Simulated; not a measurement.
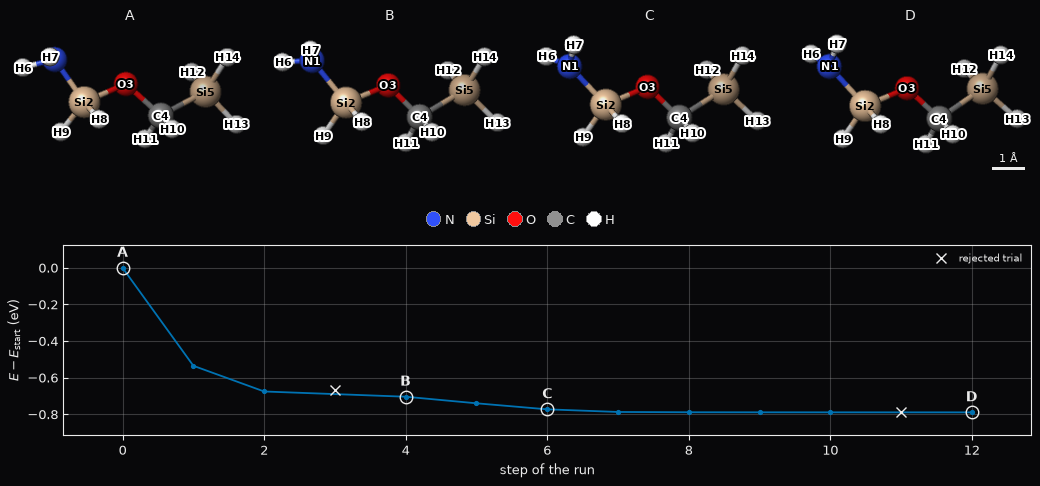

Frames of a relaxation of CH$_{9}$NOSi$_{2}$, marked on the history of the run. Style: ball-and-stick. Shown at a tilt.

The run was meant to prepare an end point of a later path (inversion) calculation, from a guessed geometry; whether the relaxed structure still is that end point isn't judged here.

Method: RKS r2SCAN-D4/6-31G*.

Input
```yaml
crystal:
  periodic: [false, false, false]
  atoms:
    - { symbol: "N", position_ang: [-1.7637, -1.441, 1.913] }
    - { symbol: Si, position_ang: [-0.4461, -1.5378, 0.9224] }
    - { symbol: O, position_ang: [-0.341, -0.0333, 0.2206] }
    - { symbol: C, position_ang: [0.8453, 0.2237, -0.6798] }
    - { symbol: Si, position_ang: [0.843, 1.9393, -1.4258] }
    - { symbol: H, position_ang: [-2.39145, -2.28784, 1.68077] }
    - { symbol: H, position_ang: [-1.45688, -1.69756, 2.87829] }
    - { symbol: H, position_ang: [0.7692, -1.7976, 1.7655] }
    - { symbol: H, position_ang: [-0.6867, -2.5366, -0.0716] }
    - { symbol: H, position_ang: [1.7274, 0.041, -0.1379] }
    - { symbol: H, position_ang: [0.6942, -0.4908, -1.4948] }
    - { symbol: H, position_ang: [-0.3722, 2.2505, -2.1691] }
    - { symbol: H, position_ang: [1.956, 2.0798, -2.343] }
    - { symbol: H, position_ang: [0.9754, 2.9784, -0.3207] }
basis:
  gaussian: { orbitals: "6-31G*" }
hamiltonian:
  xc: r2scan
  dispersion: d4
relax:
  f_tol: 0.015
  max_steps: 40
```

Launched with:
```bash
dft run input.yaml --threads 2 --pin off --max-ram 3072MiB --backend cpu --events-out ev --progress --plain --runs-dir out
```

**What happens along the run?**

The energy falls by 0.789 eV in 10 accepted moves (12 points after the start). Largest force component: 3.2 eV/Å at the start, 0.0081 eV/Å at the end. The line search rejected the trial steps at points 3, 11 of the run, counted from 0. The largest move after the best rigid fit is that of H6, 0.57 Å. By element the largest moves are H 0.57 Å, N 0.31 Å, O 0.15 Å, Si 0.14 Å, C 0.11 Å. Among the contacts that change: O3–C4 1.511 → 1.436 Å, N1–H6 1.079 → 1.013 Å, N1–Si2 1.651 → 1.714 Å, Si2–H9 1.430 → 1.491 Å. Bond angles that change, for instance: Si2–N1–H6 106.8° → 119.8°, Si2–N1–H7 107.8° → 119.7°, H6–N1–H7 100.2° → 110.6°. From step 0 to 4: H7 moves most (0.22 Å), energy −0.704 eV. From step 4 to 6: H6 moves most (0.24 Å), energy −0.069 eV. From step 6 to 12: H6 moves most (0.20 Å), energy −0.017 eV.

Timing: the r2SCAN-D4/6-31G* relaxation behind this (14 atoms in its input) took 22 s of wall time on 2 threads of AMD EPYC 9R45 (Zen 5), with a peak memory of 0.19 GiB. The host was shared, so the time is rough. The program was a development build.
